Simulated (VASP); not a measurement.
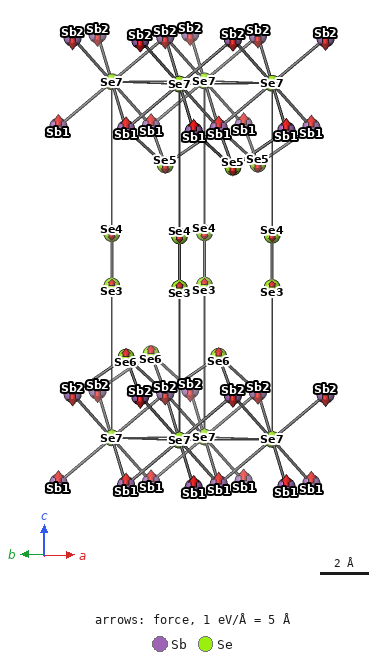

Starting geometry of crystalline Sb₂Se₅ (a generated structure, set up in P-3m1) with the computed forces as red arrows. A ball-and-stick model of the cell of the calculation, seen from a free direction.

The run lets cell and atoms move.

Method: Kohn-Sham DFT of a periodic cell, PBE, VASP PAW PBE potentials, recommended in VASP.

Input
```
SYSTEM = Sb2Se5
PREC = Accurate
ENCUT = 520
EDIFF = 1E-6
ISMEAR = 0
SIGMA = 0.1
LREAL = .FALSE.
LASPH = .TRUE.
NELM = 120
ALGO = Normal
ISIF = 3
LWAVE = .FALSE.
LCHARG = .FALSE.
GGA = PE
IBRION = 2
NSW = 90
EDIFFG = -0.01
KPAR = 4
```

Run as
```bash
cat potpaw_PBE.64/Sb/POTCAR potpaw_PBE.64/Se/POTCAR > POTCAR
mpirun -np 4 vasp_std > vasp.out
```

Question: What follows when this structure is relaxed?

Answer: It isn't relaxed: the largest force vector, on Sb atoms, is 0.11 eV/Å. The final displacements have little in common with the starting forces (cosine between the two patterns 0.10). The largest moves relative to the cell, 0.12 Å, are those of Se5 and Se6. Se6 goes along −c. Largest moves by element: Se 0.12 Å, Sb 0.07 Å. Cell: a = b 4.028 → 3.974 Å (−1.3 %), c 14.975 → 15.744 Å (+5.1 %). Volume +2.4 %. Near-neighbour distances that change, for instance: Sb1–Se7 3.009 → 3.000 Å, Sb1–Se5 2.805 → 2.798 Å, Se3–Se4 2.197 → 2.191 Å. The space group stays P-3m1 (No. 164). Over 29 geometry steps the energy falls by 4.5 meV per atom. The largest force component goes from 0.11 to 0.0099 eV/Å. The pressure goes from −0.17 to 0.02 GPa.

Limits of the set-up: without a dispersion correction the spacing of layers or molecules that only dispersion holds together is unreliable.

The PBE cell relaxation behind this (7 atoms in its input) took 9.8 min (wall time) on 4 MPI ranks of Intel Xeon Platinum 8259CL (Skylake/Cascade Lake). The host was shared with other jobs, which can slow a run.
